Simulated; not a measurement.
# Si on the Se site in CdSe: how the atoms around it move

Si on the Se site in CdSe, a crystal with space group P6₃mc: charge state −2, in a supercell of 72 atoms whose total spin moment was set to 2 μB. The atoms were relaxed with PBE.

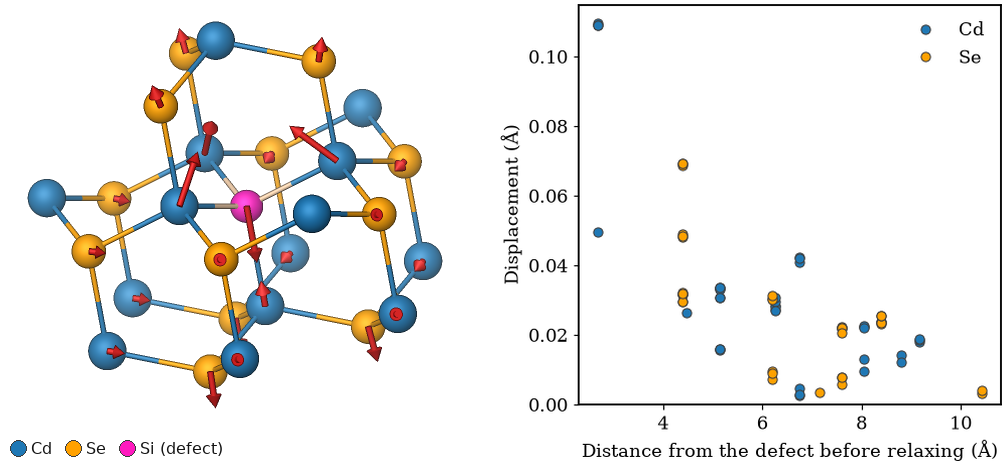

Left: the surroundings of the defect before relaxing, with arrows 14 times as long as the displacements. Right: how far each other atom moves.

The nearest neighbours of the Si atom are four Cd. Their distance from it shrinks from 2.68 to 2.64 Å on average. They don't all do so alike: afterwards they lie between 2.53 and 2.68 Å away. Most of their motion is sideways. Si itself leaves the site's centre by 0.11 Å. The largest displacement of another atom is 0.11 Å; beyond 6.6 Å, half the shortest distance between a defect and its periodic image, no atom moves by more than 0.05 Å.

Cost of the run (relaxation of atoms, PBE, spin-polarised, Cd36SiSe35, 72 atoms, charge -2, k-mesh 1×1×1, cutoff 420 eV): 17 min of wall time on 4 threads of Arm Neoverse V1, shared host.
